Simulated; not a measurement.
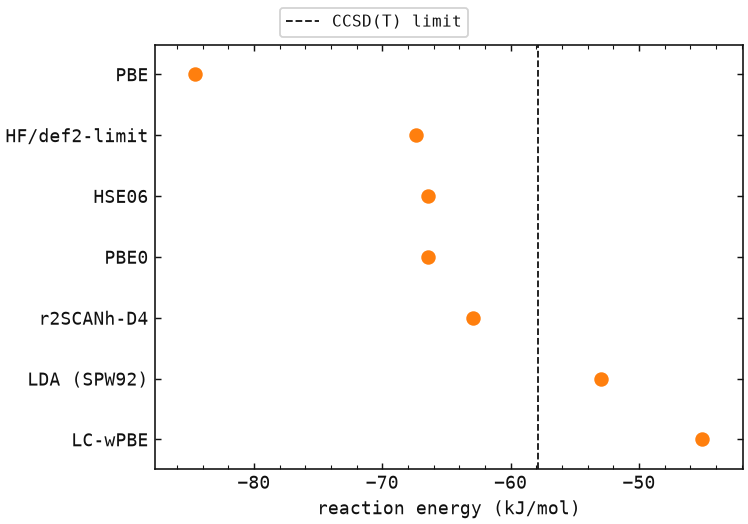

Electronic reaction energy of CH₆O₂Sn ([CH3][SnH]([OH])[OH]) → CH₄ (C) + SnH₂O₂ ([OH][Sn][OH]) [singlet] (SMILES in brackets) at several levels (functionals in def2-TZVPP unless a basis is named), isolated molecules at PBE0-D4 triple-zeta geometries, minima by their frequencies, no zero-point or thermal terms. The line is frozen-core CCSD(T) at the basis limit (MP2 extrapolated from triple and quadruple zeta, plus CCSD(T) less MP2 in a smaller set). No dispersion term is added to PBE, HSE06, PBE0 and LC-wPBE. Core potentials past Kr. The limit lies 4.1 kJ/mol from CCSD(T)/def2-TZVPP, so the line itself is uncertain by a part of that.

Q: What do zero-point energy and temperature add?

A: Zero-point change 4.4 kJ/mol; at 298.15 K and 1 bar the CCSD(T) limit plus thermal terms gives an enthalpy of reaction of −52.3 and a free energy of −87.3 kJ/mol (harmonic PBE0-D4 modes, ideal gas).

Q: Give the values.

A:
| level | kJ/mol | less CCSD(T) limit |
| --- | --- | --- |
| PBE | −84.6 | −26.7 |
| HF/def2-limit | −67.3 | −9.5 |
| HSE06 | −66.5 | −8.6 |
| PBE0 | −66.4 | −8.5 |
| r2SCANh-D4 | −62.9 | −5.1 |
| LDA (SPW92) | −53.0 | 4.9 |
| LC-wPBE | −45.1 | 12.8 |
| CCSD(T) limit | −57.9 | 0.0 |

Note: outer-core shells are correlated without core-valence functions, which makes the correlated values less sure; spin-orbit coupling is left out, and with Sn it can shift these values.
